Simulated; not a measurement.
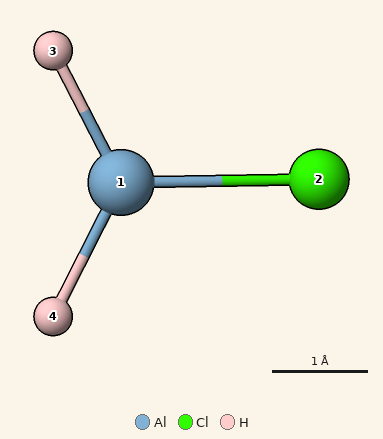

Figure 1. The starting structure (ball-and-stick view, seen at a tilt; atoms are numbered from 1 in the order of the input). Sticks mark near contacts. Bond lengths as drawn: Al–Cl 2.11 Å and Al–H 1.58 Å.

## AlH$_{2}$Cl: molecular dynamics (part 1 of 2)

The run: molecular dynamics of AlH$_{2}$Cl. Method and program: RKS PBE0-D4/6-31G*.

It belongs to a series of runs on one base structure; here: dynamics from the start. Figures and captions count atoms from 1; the log counts them from 0 in places.

### Input
```yaml
crystal:
  periodic: [false, false, false]
  atoms:
    - { symbol: Al, position_ang: [0.0, 0.0, 0.00183] }
    - { symbol: Cl, position_ang: [0.0, 0.0, 2.108817] }
    - { symbol: H, position_ang: [1.408072, 0.0, -0.720323] }
    - { symbol: H, position_ang: [-1.408072, 0.0, -0.720323] }
basis:
  gaussian: { orbitals: "6-31G*" }
hamiltonian:
  xc: pbe0
  dispersion: d4
md:
  timestep: 1.0
  n_steps: 100
  ensemble: nvt_nose_hoover
  temperature: 50.0
  initial_velocities: maxwell_boltzmann
  seed: 811469
  nose_hoover: { tau: 50.0, chain_length: 3 }
  temperature_schedule:
    - { n_steps: 25, end_temperature: 50.0 }
    - { n_steps: 75, end_temperature: 12.5 }
```

Launch command:
```bash
dft run input.yaml --threads 1 --pin off --max-ram 2048MiB --backend cpu --events-out ev --progress --plain --runs-dir out
```

### Log
```
Engine: dft, aarch64-unknown-linux-gnu
Functional definition: PBE0
  parameter a = 0.25
  parameter kappa = 0.804
  parameter beta = 0.06672455060314922
  exchange = (1 - a)*pbe_x(kappa = kappa, mu = beta*pi^2/3) + a*exact_x
  correlation = pbe_c(beta = beta)
426 factors; integrals over basis functions are off by at most 5.8e-4 eV
mean field evaluation 1: about -19144.7312 eV, gradient 1.3e1 eV
mean field evaluation 2: about -19144.8695 eV, gradient 1.2e1 eV
mean field evaluation 4: about -19145.2605 eV, gradient 2.1e-1 eV
mean field evaluation 8: about -19145.2632 eV, gradient 1.1e-3 eV
mean field -19145.26321287 eV, -703.5754459473 hartree, gradient 5.3e-5 eV, S^2 0.000000; 0 other end points of the search recorded, 0 dependent functions left out
the calculation of the forces begins
reference -19145.26324131 eV, -703.5754469928 hartree; 16, 16 occupied and 26, 26 virtual orbitals, 426 factors
md step     0: t =     0.00 fs  T =    50.0 K (target 50.0 K)  F+E_penalty+E_count = -19145.30796277 eV  E_kin = 0.012926 eV  conserved = -19145.29503677 eV  (21 SCF iters)
these checks for a lower state are left out or cut short: starts, cluster_reference, orbital_swaps, neighbouring_geometries, increment
426 factors; integrals over basis functions are off by at most 5.8e-4 eV
mean field evaluation 16: about -19145.2628 eV, gradient 1.6e-4 eV
mean field -19145.26278337 eV, -703.5754301637 hartree, gradient 9.0e-6 eV, S^2 0.000000; 0 other end points of the search recorded, 0 dependent functions left out
the calculation of the forces begins
reference -19145.26281183 eV, -703.5754312094 hartree; 16, 16 occupied and 26, 26 virtual orbitals, 426 factors
md step     1: t =     1.00 fs  T =    48.3 K (target 50.0 K)  F+E_penalty+E_count = -19145.30751424 eV  E_kin = 0.012486 eV  conserved = -19145.29502838 eV  (20 SCF iters)
[... from here on the SCF iterations and repeated set-up lines of each step are left out, up to the last step ...]
md step     2: t =     2.00 fs  T =    43.9 K (target 50.0 K)  F+E_penalty+E_count = -19145.30634353 eV  E_kin = 0.011338 eV  conserved = -19145.29500587 eV  (20 SCF iters)
md step     3: t =     3.00 fs  T =    38.0 K (target 50.0 K)  F+E_penalty+E_count = -19145.30480173 eV  E_kin = 0.009823 eV  conserved = -19145.29498026 eV  (20 SCF iters)
md step     4: t =     4.00 fs  T =    32.2 K (target 50.0 K)  F+E_penalty+E_count = -19145.30328736 eV  E_kin = 0.008328 eV  conserved = -19145.29496370 eV  (19 SCF iters)
md step     5: t =     5.00 fs  T =    27.5 K (target 50.0 K)  F+E_penalty+E_count = -19145.30205899 eV  E_kin = 0.007106 eV  conserved = -19145.29496271 eV  (17 SCF iters)
md step     6: t =     6.00 fs  T =    23.9 K (target 50.0 K)  F+E_penalty+E_count = -19145.30113529 eV  E_kin = 0.006177 eV  conserved = -19145.29497456 eV  (19 SCF iters)
md step     7: t =     7.00 fs  T =    20.8 K (target 50.0 K)  F+E_penalty+E_count = -19145.30033574 eV  E_kin = 0.005370 eV  conserved = -19145.29498943 eV  (19 SCF iters)
md step     8: t =     8.00 fs  T =    17.3 K (target 50.0 K)  F+E_penalty+E_count = -19145.29943162 eV  E_kin = 0.004468 eV  conserved = -19145.29499629 eV  (19 SCF iters)
md step     9: t =     9.00 fs  T =    13.0 K (target 50.0 K)  F+E_penalty+E_count = -19145.29831632 eV  E_kin = 0.003370 eV  conserved = -19145.29498904 eV  (19 SCF iters)
md step    10: t =    10.00 fs  T =     8.4 K (target 50.0 K)  F+E_penalty+E_count = -19145.29710018 eV  E_kin = 0.002181 eV  conserved = -19145.29496968 eV  (19 SCF iters)
md step    11: t =    11.00 fs  T =     4.6 K (target 50.0 K)  F+E_penalty+E_count = -19145.29608133 eV  E_kin = 0.001191 eV  conserved = -19145.29494701 eV  (19 SCF iters)
md step    12: t =    12.00 fs  T =     2.9 K (target 50.0 K)  F+E_penalty+E_count = -19145.29561028 eV  E_kin = 0.000739 eV  conserved = -19145.29493217 eV  (16 SCF iters)
md step    13: t =    13.00 fs  T =     4.1 K (target 50.0 K)  F+E_penalty+E_count = -19145.29591724 eV  E_kin = 0.001050 eV  conserved = -19145.29493312 eV  (16 SCF iters)
md step    14: t =    14.00 fs  T =     8.2 K (target 50.0 K)  F+E_penalty+E_count = -19145.29698819 eV  E_kin = 0.002113 eV  conserved = -19145.29495053 eV  (17 SCF iters)
md step    15: t =    15.00 fs  T =    14.2 K (target 50.0 K)  F+E_penalty+E_count = -19145.29855321 eV  E_kin = 0.003670 eV  conserved = -19145.29497717 eV  (17 SCF iters)
md step    16: t =    16.00 fs  T =    20.6 K (target 50.0 K)  F+E_penalty+E_count = -19145.30019739 eV  E_kin = 0.005323 eV  conserved = -19145.29500124 eV  (19 SCF iters)
md step    17: t =    17.00 fs  T =    25.9 K (target 50.0 K)  F+E_penalty+E_count = -19145.30154294 eV  E_kin = 0.006705 eV  conserved = -19145.29501228 eV  (19 SCF iters)
md step    18: t =    18.00 fs  T =    29.5 K (target 50.0 K)  F+E_penalty+E_count = -19145.30241159 eV  E_kin = 0.007638 eV  conserved = -19145.29500665 eV  (19 SCF iters)
md step    19: t =    19.00 fs  T =    31.7 K (target 50.0 K)  F+E_penalty+E_count = -19145.30288151 eV  E_kin = 0.008193 eV  conserved = -19145.29498975 eV  (19 SCF iters)
md step    20: t =    20.00 fs  T =    33.3 K (target 50.0 K)  F+E_penalty+E_count = -19145.30320521 eV  E_kin = 0.008609 eV  conserved = -19145.29497318 eV  (19 SCF iters)
md step    21: t =    21.00 fs  T =    35.3 K (target 50.0 K)  F+E_penalty+E_count = -19145.30363193 eV  E_kin = 0.009123 eV  conserved = -19145.29496807 eV  (19 SCF iters)
md step    22: t =    22.00 fs  T =    37.9 K (target 50.0 K)  F+E_penalty+E_count = -19145.30423635 eV  E_kin = 0.009808 eV  conserved = -19145.29497842 eV  (21 SCF iters)
md step    23: t =    23.00 fs  T =    40.6 K (target 50.0 K)  F+E_penalty+E_count = -19145.30485527 eV  E_kin = 0.010507 eV  conserved = -19145.29499868 eV  (19 SCF iters)
md step    24: t =    24.00 fs  T =    42.2 K (target 50.0 K)  F+E_penalty+E_count = -19145.30517045 eV  E_kin = 0.010912 eV  conserved = -19145.29501703 eV  (20 SCF iters)
md step    25: t =    25.00 fs  T =    41.5 K (target 50.0 K)  F+E_penalty+E_count = -19145.30488896 eV  E_kin = 0.010738 eV  conserved = -19145.29502229 eV  (20 SCF iters)
md step    26: t =    26.00 fs  T =    38.2 K (target 49.8 K)  F+E_penalty+E_count = -19145.30391709 eV  E_kin = 0.009887 eV  conserved = -19145.29500997 eV  (20 SCF iters)
md step    27: t =    27.00 fs  T =    33.0 K (target 49.2 K)  F+E_penalty+E_count = -19145.30243329 eV  E_kin = 0.008529 eV  conserved = -19145.29498450 eV  (19 SCF iters)
md step    28: t =    28.00 fs  T =    27.2 K (target 48.8 K)  F+E_penalty+E_count = -19145.30082295 eV  E_kin = 0.007034 eV  conserved = -19145.29495689 eV  (20 SCF iters)
md step    29: t =    29.00 fs  T =    22.5 K (target 48.2 K)  F+E_penalty+E_count = -19145.29950952 eV  E_kin = 0.005813 eV  conserved = -19145.29493924 eV  (20 SCF iters)
md step    30: t =    30.00 fs  T =    19.9 K (target 47.8 K)  F+E_penalty+E_count = -19145.29876686 eV  E_kin = 0.005138 eV  conserved = -19145.29493869 eV  (18 SCF iters)
md step    31: t =    31.00 fs  T =    19.4 K (target 47.2 K)  F+E_penalty+E_count = -19145.29860659 eV  E_kin = 0.005028 eV  conserved = -19145.29495372 eV  (19 SCF iters)
md step    32: t =    32.00 fs  T =    20.4 K (target 46.8 K)  F+E_penalty+E_count = -19145.29879856 eV  E_kin = 0.005268 eV  conserved = -19145.29497480 eV  (19 SCF iters)
md step    33: t =    33.00 fs  T =    21.5 K (target 46.2 K)  F+E_penalty+E_count = -19145.29901572 eV  E_kin = 0.005547 eV  conserved = -19145.29498929 eV  (19 SCF iters)
md step    34: t =    34.00 fs  T =    21.8 K (target 45.8 K)  F+E_penalty+E_count = -19145.29902852 eV  E_kin = 0.005643 eV  conserved = -19145.29498834 eV  (19 SCF iters)
md step    35: t =    35.00 fs  T =    21.5 K (target 45.2 K)  F+E_penalty+E_count = -19145.29884217 eV  E_kin = 0.005558 eV  conserved = -19145.29497224 eV  (18 SCF iters)
md step    36: t =    36.00 fs  T =    21.4 K (target 44.8 K)  F+E_penalty+E_count = -19145.29869508 eV  E_kin = 0.005521 eV  conserved = -19145.29495070 eV  (19 SCF iters)
md step    37: t =    37.00 fs  T =    22.6 K (target 44.2 K)  F+E_penalty+E_count = -19145.29891149 eV  E_kin = 0.005844 eV  conserved = -19145.29493769 eV  (17 SCF iters)
md step    38: t =    38.00 fs  T =    26.0 K (target 43.8 K)  F+E_penalty+E_count = -19145.29968843 eV  E_kin = 0.006723 eV  conserved = -19145.29494295 eV  (17 SCF iters)
md step    39: t =    39.00 fs  T =    31.3 K (target 43.2 K)  F+E_penalty+E_count = -19145.30094384 eV  E_kin = 0.008085 eV  conserved = -19145.29496591 eV  (17 SCF iters)
md step    40: t =    40.00 fs  T =    37.1 K (target 42.8 K)  F+E_penalty+E_count = -19145.30232032 eV  E_kin = 0.009591 eV  conserved = -19145.29499579 eV  (19 SCF iters)
md step    41: t =    41.00 fs  T =    41.7 K (target 42.2 K)  F+E_penalty+E_count = -19145.30334633 eV  E_kin = 0.010782 eV  conserved = -19145.29501782 eV  (19 SCF iters)
md step    42: t =    42.00 fs  T =    43.7 K (target 41.8 K)  F+E_penalty+E_count = -19145.30366295 eV  E_kin = 0.011301 eV  conserved = -19145.29502144 eV  (19 SCF iters)
md step    43: t =    43.00 fs  T =    42.8 K (target 41.2 K)  F+E_penalty+E_count = -19145.30319122 eV  E_kin = 0.011056 eV  conserved = -19145.29500554 eV  (18 SCF iters)
md step    44: t =    44.00 fs  T =    39.6 K (target 40.8 K)  F+E_penalty+E_count = -19145.30215542 eV  E_kin = 0.010250 eV  conserved = -19145.29497859 eV  (19 SCF iters)
md step    45: t =    45.00 fs  T =    35.8 K (target 40.2 K)  F+E_penalty+E_count = -19145.30095725 eV  E_kin = 0.009264 eV  conserved = -19145.29495398 eV  (21 SCF iters)
md step    46: t =    46.00 fs  T =    32.7 K (target 39.8 K)  F+E_penalty+E_count = -19145.29996968 eV  E_kin = 0.008461 eV  conserved = -19145.29494330 eV  (17 SCF iters)
md step    47: t =    47.00 fs  T =    31.0 K (target 39.2 K)  F+E_penalty+E_count = -19145.29935511 eV  E_kin = 0.008004 eV  conserved = -19145.29495050 eV  (17 SCF iters)
md step    48: t =    48.00 fs  T =    30.1 K (target 38.8 K)  F+E_penalty+E_count = -19145.29899960 eV  E_kin = 0.007791 eV  conserved = -19145.29496979 eV  (19 SCF iters)
md step    49: t =    49.00 fs  T =    29.1 K (target 38.2 K)  F+E_penalty+E_count = -19145.29859819 eV  E_kin = 0.007531 eV  conserved = -19145.29498838 eV  (19 SCF iters)
md step    50: t =    50.00 fs  T =    26.8 K (target 37.8 K)  F+E_penalty+E_count = -19145.29785141 eV  E_kin = 0.006934 eV  conserved = -19145.29499300 eV  (19 SCF iters)
md step    51: t =    51.00 fs  T =    22.9 K (target 37.2 K)  F+E_penalty+E_count = -19145.29667223 eV  E_kin = 0.005911 eV  conserved = -19145.29497726 eV  (19 SCF iters)
md step    52: t =    52.00 fs  T =    18.1 K (target 36.8 K)  F+E_penalty+E_count = -19145.29528870 eV  E_kin = 0.004677 eV  conserved = -19145.29494605 eV  (19 SCF iters)
md step    53: t =    53.00 fs  T =    14.3 K (target 36.2 K)  F+E_penalty+E_count = -19145.29417307 eV  E_kin = 0.003690 eV  conserved = -19145.29491393 eV  (19 SCF iters)
md step    54: t =    54.00 fs  T =    13.3 K (target 35.8 K)  F+E_penalty+E_count = -19145.29381977 eV  E_kin = 0.003438 eV  conserved = -19145.29489768 eV  (19 SCF iters)
md step    55: t =    55.00 fs  T =    16.2 K (target 35.2 K)  F+E_penalty+E_count = -19145.29448630 eV  E_kin = 0.004190 eV  conserved = -19145.29490655 eV  (18 SCF iters)
md step    56: t =    56.00 fs  T =    22.6 K (target 34.8 K)  F+E_penalty+E_count = -19145.29604432 eV  E_kin = 0.005845 eV  conserved = -19145.29493661 eV  (19 SCF iters)
md step    57: t =    57.00 fs  T =    30.8 K (target 34.2 K)  F+E_penalty+E_count = -19145.29803046 eV  E_kin = 0.007974 eV  conserved = -19145.29497292 eV  (20 SCF iters)
md step    58: t =    58.00 fs  T =    38.8 K (target 33.8 K)  F+E_penalty+E_count = -19145.29986972 eV  E_kin = 0.010024 eV  conserved = -19145.29499798 eV  (19 SCF iters)
md step    59: t =    59.00 fs  T =    44.8 K (target 33.2 K)  F+E_penalty+E_count = -19145.30114589 eV  E_kin = 0.011583 eV  conserved = -19145.29500113 eV  (20 SCF iters)
md step    60: t =    60.00 fs  T =    48.5 K (target 32.8 K)  F+E_penalty+E_count = -19145.30177435 eV  E_kin = 0.012547 eV  conserved = -19145.29498355 eV  (20 SCF iters)
md step    61: t =    61.00 fs  T =    50.8 K (target 32.2 K)  F+E_penalty+E_count = -19145.30199407 eV  E_kin = 0.013131 eV  conserved = -19145.29495700 eV  (20 SCF iters)
md step    62: t =    62.00 fs  T =    53.0 K (target 31.8 K)  F+E_penalty+E_count = -19145.30219207 eV  E_kin = 0.013698 eV  conserved = -19145.29493750 eV  (20 SCF iters)
md step    63: t =    63.00 fs  T =    56.2 K (target 31.2 K)  F+E_penalty+E_count = -19145.30265476 eV  E_kin = 0.014523 eV  conserved = -19145.29493721 eV  (20 SCF iters)
md step    64: t =    64.00 fs  T =    60.3 K (target 30.8 K)  F+E_penalty+E_count = -19145.30337373 eV  E_kin = 0.015602 eV  conserved = -19145.29495796 eV  (20 SCF iters)
md step    65: t =    65.00 fs  T =    64.2 K (target 30.3 K)  F+E_penalty+E_count = -19145.30400938 eV  E_kin = 0.016602 eV  conserved = -19145.29498977 eV  (20 SCF iters)
md step    66: t =    66.00 fs  T =    65.8 K (target 29.8 K)  F+E_penalty+E_count = -19145.30404062 eV  E_kin = 0.017011 eV  conserved = -19145.29501527 eV  (19 SCF iters)
md step    67: t =    67.00 fs  T =    63.4 K (target 29.2 K)  F+E_penalty+E_count = -19145.30303480 eV  E_kin = 0.016388 eV  conserved = -19145.29501831 eV  (21 SCF iters)
md step    68: t =    68.00 fs  T =    56.6 K (target 28.8 K)  F+E_penalty+E_count = -19145.30090355 eV  E_kin = 0.014629 eV  conserved = -19145.29499298 eV  (19 SCF iters)
md step    69: t =    69.00 fs  T =    46.7 K (target 28.2 K)  F+E_penalty+E_count = -19145.29800187 eV  E_kin = 0.012063 eV  conserved = -19145.29494806 eV  (19 SCF iters)
md step    70: t =    70.00 fs  T =    36.1 K (target 27.8 K)  F+E_penalty+E_count = -19145.29499911 eV  E_kin = 0.009333 eV  conserved = -19145.29490351 eV  (19 SCF iters)
md step    71: t =    71.00 fs  T =    27.5 K (target 27.2 K)  F+E_penalty+E_count = -19145.29257400 eV  E_kin = 0.007106 eV  conserved = -19145.29487974 eV  (17 SCF iters)
md step    72: t =    72.00 fs  T =    22.3 K (target 26.8 K)  F+E_penalty+E_count = -19145.29109795 eV  E_kin = 0.005761 eV  conserved = -19145.29488559 eV  (17 SCF iters)
md step    73: t =    73.00 fs  T =    20.3 K (target 26.2 K)  F+E_penalty+E_count = -19145.29049122 eV  E_kin = 0.005245 eV  conserved = -19145.29491297 eV  (19 SCF iters)
md step    74: t =    74.00 fs  T =    20.0 K (target 25.8 K)  F+E_penalty+E_count = -19145.29033633 eV  E_kin = 0.005175 eV  conserved = -19145.29494217 eV  (19 SCF iters)
md step    75: t =    75.00 fs  T =    19.8 K (target 25.2 K)  F+E_penalty+E_count = -19145.29017471 eV  E_kin = 0.005116 eV  conserved = -19145.29495390 eV  (19 SCF iters)
md step    76: t =    76.00 fs  T =    18.8 K (target 24.8 K)  F+E_penalty+E_count = -19145.28980568 eV  E_kin = 0.004872 eV  conserved = -19145.29494027 eV  (19 SCF iters)
md step    77: t =    77.00 fs  T =    17.9 K (target 24.2 K)  F+E_penalty+E_count = -19145.28941722 eV  E_kin = 0.004623 eV  conserved = -19145.29490859 eV  (19 SCF iters)
md step    78: t =    78.00 fs  T =    18.7 K (target 23.8 K)  F+E_penalty+E_count = -19145.28948288 eV  E_kin = 0.004829 eV  conserved = -19145.29487695 eV  (18 SCF iters)
md step    79: t =    79.00 fs  T =    23.1 K (target 23.2 K)  F+E_penalty+E_count = -19145.29048673 eV  E_kin = 0.005971 eV  conserved = -19145.29486452 eV  (19 SCF iters)
md step    80: t =    80.00 fs  T =    31.9 K (target 22.8 K)  F+E_penalty+E_count = -19145.29262365 eV  E_kin = 0.008257 eV  conserved = -19145.29488149 eV  (20 SCF iters)
md step    81: t =    81.00 fs  T =    44.3 K (target 22.2 K)  F+E_penalty+E_count = -19145.29563311 eV  E_kin = 0.011452 eV  conserved = -19145.29492333 eV  (20 SCF iters)
md step    82: t =    82.00 fs  T =    57.7 K (target 21.8 K)  F+E_penalty+E_count = -19145.29885874 eV  E_kin = 0.014923 eV  conserved = -19145.29497255 eV  (20 SCF iters)
md step    83: t =    83.00 fs  T =    69.2 K (target 21.2 K)  F+E_penalty+E_count = -19145.30151407 eV  E_kin = 0.017890 eV  conserved = -19145.29500709 eV  (20 SCF iters)
md step    84: t =    84.00 fs  T =    76.4 K (target 20.8 K)  F+E_penalty+E_count = -19145.30302678 eV  E_kin = 0.019762 eV  conserved = -19145.29501159 eV  (20 SCF iters)
md step    85: t =    85.00 fs  T =    78.9 K (target 20.2 K)  F+E_penalty+E_count = -19145.30328504 eV  E_kin = 0.020392 eV  conserved = -19145.29498595 eV  (20 SCF iters)
md step    86: t =    86.00 fs  T =    77.7 K (target 19.8 K)  F+E_penalty+E_count = -19145.30264820 eV  E_kin = 0.020098 eV  conserved = -19145.29494623 eV  (20 SCF iters)
md step    87: t =    87.00 fs  T =    75.2 K (target 19.3 K)  F+E_penalty+E_count = -19145.30170452 eV  E_kin = 0.019434 eV  conserved = -19145.29491600 eV  (20 SCF iters)
md step    88: t =    88.00 fs  T =    72.9 K (target 18.8 K)  F+E_penalty+E_count = -19145.30090844 eV  E_kin = 0.018839 eV  conserved = -19145.29491245 eV  (20 SCF iters)
```

The PBE0-D4/6-31G* dynamics run behind this (4 atoms in its input) took 97 s on one thread of Arm Neoverse V1, with a peak memory of 0.083 GiB. The host was shared, so the time is rough. The program was a development build.
